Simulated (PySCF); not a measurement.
C7H4O3W (charge +1, quartet)

Input file:

```
mol = gto.M(atom='''
W      0.00807     0.00000    -0.15567
C      1.01748     0.00000     1.78761
C     -0.03124     1.03067     1.86084
C     -1.03896     0.00000     1.96233
C     -0.03124    -1.03067     1.86084
H      2.09357     0.00000     1.97039
H     -0.03507     2.11438     1.99776
H     -2.12482     0.00000     2.09256
H     -0.03507    -2.11438     1.99776
C      1.86002     0.00000    -1.05677
O      2.89602     0.00000    -1.53560
C     -0.89451     1.66014    -1.01621
O     -1.39487     2.58268    -1.46085
C     -0.89451    -1.66014    -1.01621
O     -1.39487    -2.58268    -1.46085''',
    basis={'W': 'def2-SVP', 'C': 'def2-SVP', 'H': 'def2-SVP', 'O': 'def2-SVP'},
    ecp={'W': 'def2-SVP'},
    charge=1, spin=3)
mf = dft.UKS(mol, xc='R2SCAN')
mf.grids.atom_grid = (75, 302)  # f atoms: at least (60, 302), unpruned
mf = mf.density_fit()  # W def2-universal-JKFIT, C def2-universal-JKFIT, H def2-universal-JKFIT, O def2-universal-JKFIT
mf.conv_tol = 1e-09; mf.max_cycle = 55
mf.kernel(dm0)
```

Run with:

```sh
OMP_NUM_THREADS=4 python run.py
```

Core potentials replace the inner electrons of W.

The calculation used UKS r2SCAN, W def2-SVP with ECP60, C def2-SVP, H def2-SVP, O def2-SVP; non-relativistic Hamiltonian with scalar-relativistic core potentials where named; density fitting (PySCF).

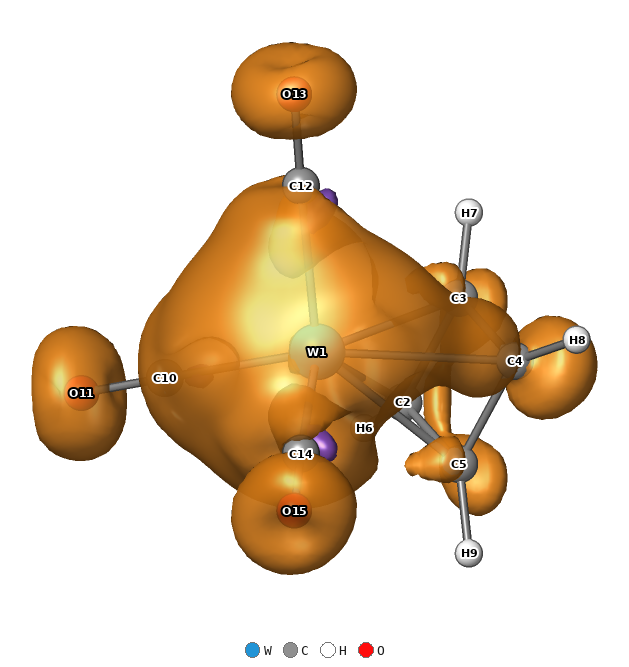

Figure 1. Isosurfaces of the spin density (α minus β) at +0.03 (orange) and −0.03 e/Å³ (purple), seen at a tilt.

### Describe the spin distribution.

The unpaired spin (3 electrons) lies mostly on W1 (about 1.5), C10 (about 0.2), C12 (about 0.2), C14 (about 0.2), O11 (about 0.2), C4 (about 0.2) and O13 (about 0.2), in electrons by Hirshfeld's partition.

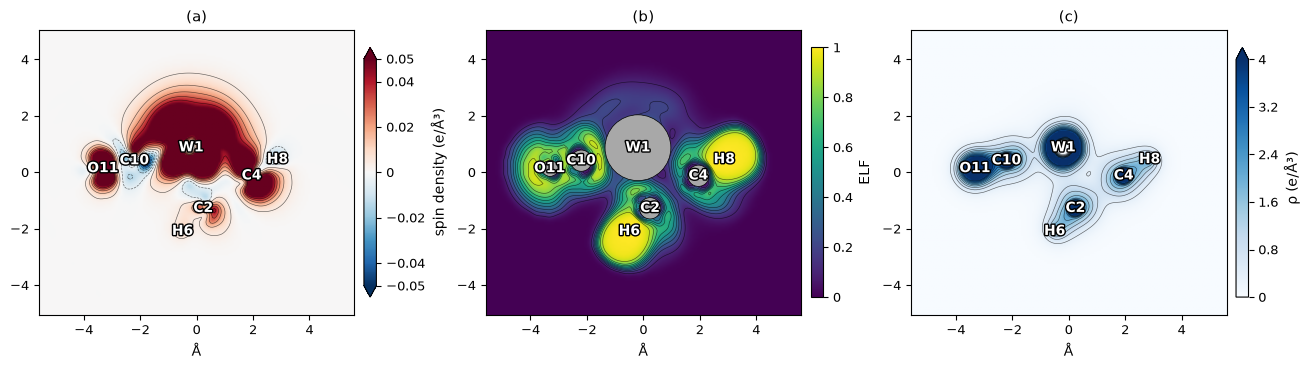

Figure 2. (a) spin density; (b) electron localisation function; (c) electron density on the plane of atoms W1, C2 and H6. Grey discs cover the atomic cores in the ELF map.

### What do the fields say about this system?

The section cuts through W, C, H and O sites. C–O (1.14 Å): the density is about 3.9 e/Å³ at the midpoint; the ELF peaks at about 0.85 between the atoms; a multiple bond. C–W (2.06 Å): the density is about 0.83 e/Å³ at the midpoint; the ELF peaks at about 0.90 in the valence shell of C, 0.6 Å from its nucleus, and is about 0.30 at the midpoint. C–H (1.09 Å): ρ is about 2 e/Å³ halfway; the ELF climbs to about 1 towards the hydrogen, as it does in any bond to H: an ordinary covalent bond to hydrogen. C–W (2.19 Å): the density is about 0.69 e/Å³ at the midpoint; the ELF peaks at about 0.70 in the valence shell of C, 0.7 Å from its nucleus, and is about 0.30 at the midpoint. C–W (2.36 Å): ρ at the midpoint is about 0.45 e/Å³; the ELF peaks at about 0.65 in the valence shell of C, 0.7 Å from its nucleus, and is about 0.20 at the midpoint. The ELF also peaks beside O11, away from the bonds: non-bonding electrons, paired or unpaired.

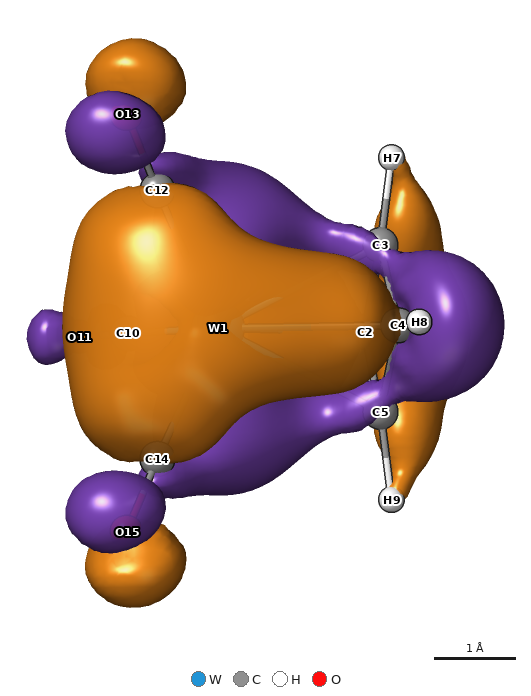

Figure 3. The HOMO−1 (α) at ±0.08 Å⁻³ᐟ² (orange and purple are the two phases), seen across its widest extent.

### Where does this orbital lie, and at what energy?

By Hirshfeld shares it lies mainly on W1 (about 35 %), C4 (about 10 %), C12 (about 10 %), C14 (about 10 %) and C2 (about 10 %). Its energy is −10.74 eV.

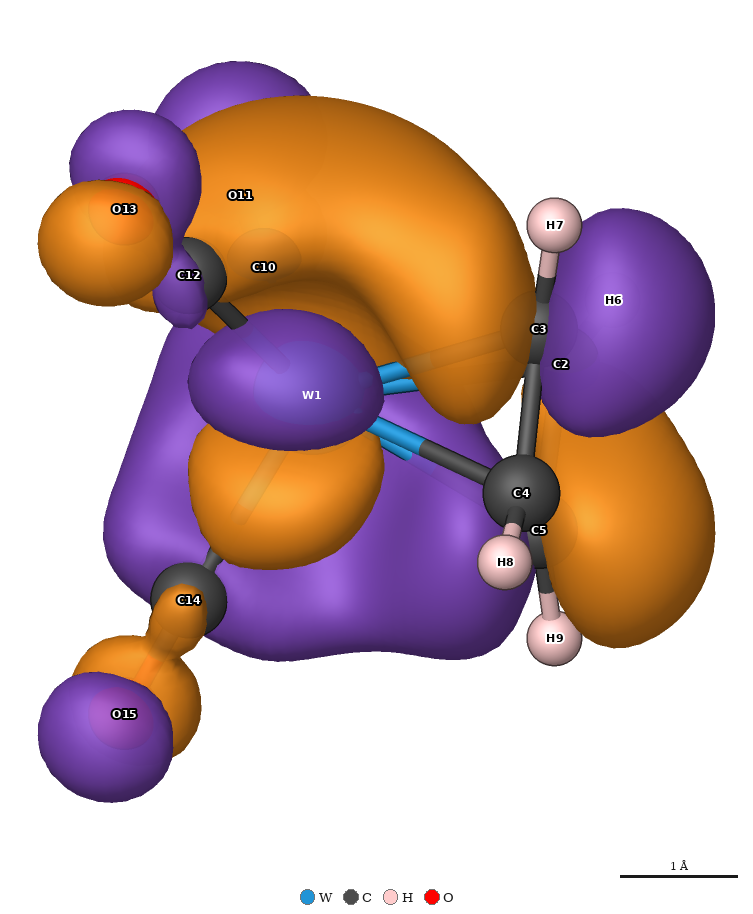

Figure 4. The HOMO (α) at ±0.06 Å⁻³ᐟ² (orange and purple are the two phases), seen at a tilt.

### Describe this orbital and give its energy.

By Hirshfeld shares it lies mainly on W1 (about 40 %), C3 (about 10 %), C5 (about 10 %), C10 (about 10 %) and O11 (about 5 %). Its energy is −10.68 eV.

Time and hardware: the PySCF run behind this (15 atoms in its input) took 56 s of wall time on 4 threads of Arm Neoverse V1. The host was shared with other jobs.
